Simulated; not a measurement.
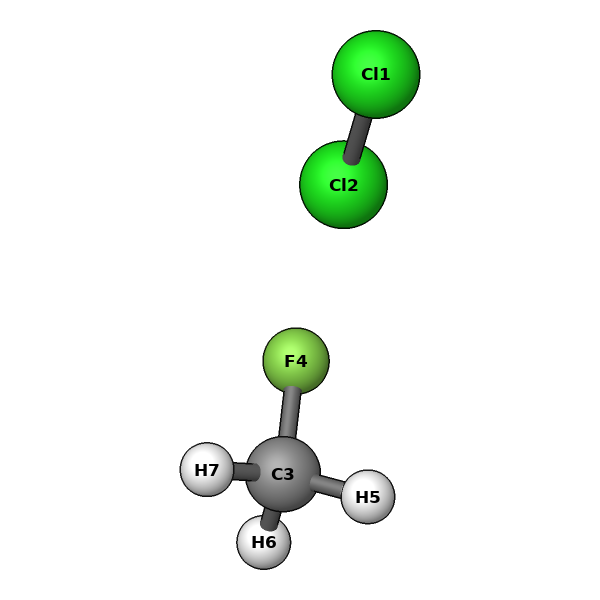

The questions are on Mulliken charges. The geometry was computed by an optimisation with PBE0-D4/def2-TZVP. Properties computed with RKS PBE0-D4/def2-TZVP.

**Which atom carries the highest charge (most positive or least negative)?**

H5, H6, H7 (0.13 e).

**And the lowest?**

F4 (−0.25 e).

Give the Mulliken charges atom by atom.

```
atom  value (e)
 Cl1      −0.03
 Cl2       0.02
  C3      −0.13
  F4      −0.25
  H5       0.13
  H6       0.13
  H7       0.13
```

Mulliken values depend strongly on the basis set and can even reverse the polarity of a bond.

Time and hardware: the PBE0-D4/def2-TZVP vibrational analysis behind this (7 atoms in its input) took 20 s of wall time on 4 threads of AMD EPYC 9R45. The host was shared with other jobs. The program was a development build.
